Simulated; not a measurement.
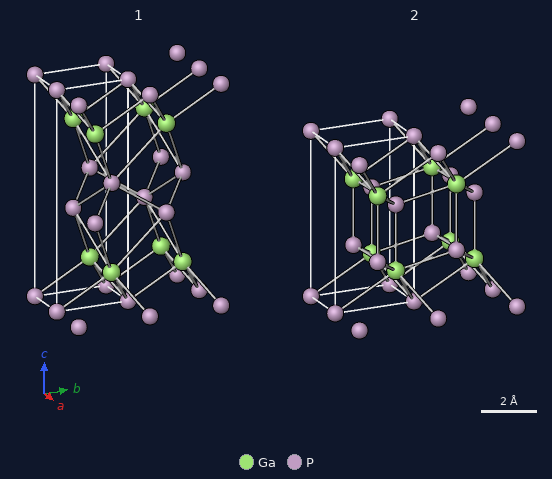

Two geometries of a crystal of Ga2P3 (built on the A-type sesquioxide_164 type) (coarse preliminary run), drawn at one scale. One is the start of a relaxation, the other its converged end. The picture is a ball-and-stick view of the cell of the calculation, repeated 2 × 2 × 1 with one cell outlined, seen slightly off an axis.

Level of theory: DFT PBE, scalar-relativistic, plane waves, PAW. Set-up: plane-wave cutoff 420 eV; k-point mesh 6 × 6 × 4; occupations gaussian; smearing width 0.1 eV; no spin polarisation; cell and atoms relaxed; force threshold 0.04 eV/Å; at most 70 steps.

Which geometry has the lower energy?

Structure 1 is the relaxed one. Case: A-type sesquioxide type (P-3m1, No. 164). The largest moves relative to the cell, 0.64 Å, are those of Ga atoms. By element the largest moves are Ga 0.64 Å, P 0.62 Å. The volume changes by +9.3 %, with a = b 3.980 → 3.595 Å (−9.7 %), c 6.192 → 8.296 Å (+34.0 %). Near-neighbour distances that change, for instance: Ga–P 2.477 → 3.340 Å, Ga–P 2.396 → 2.999 Å, P–P 2.916 → 2.385 Å, Ga–P 2.753 → 2.501 Å. New near contacts form: P–P (2.92 → 2.38 Å). Near contacts open: Ga–P (2.48 → 3.34 Å). The space group stays P-3m1 (No. 164). Over 12 accepted moves (16 points after the start) the energy falls by 339 meV per atom. Largest force component: 1.1 eV/Å at the start, 0.0098 eV/Å at the end. Pressure: 8.30 GPa at the start and 0.00 GPa at the end. The line search rejected the trial steps at points 10, 14 of the run, counted from 0. At 2 points the geometry stayed and the basis and grid were re-selected for the new cell (energy shift of 23.3 meV per atom at most each time).

Cost: the PBE cell relaxation behind this (5 atoms in its input) took 2.3 min of wall time on one thread of Arm Neoverse N1, with a peak memory of 0.37 GiB. Command: `dft run input.yaml --threads 1 --pin off --max-ram 2560MiB --backend cpu --events-out ev --progress --plain --runs-dir out`. The host was shared, and the program was a development build.
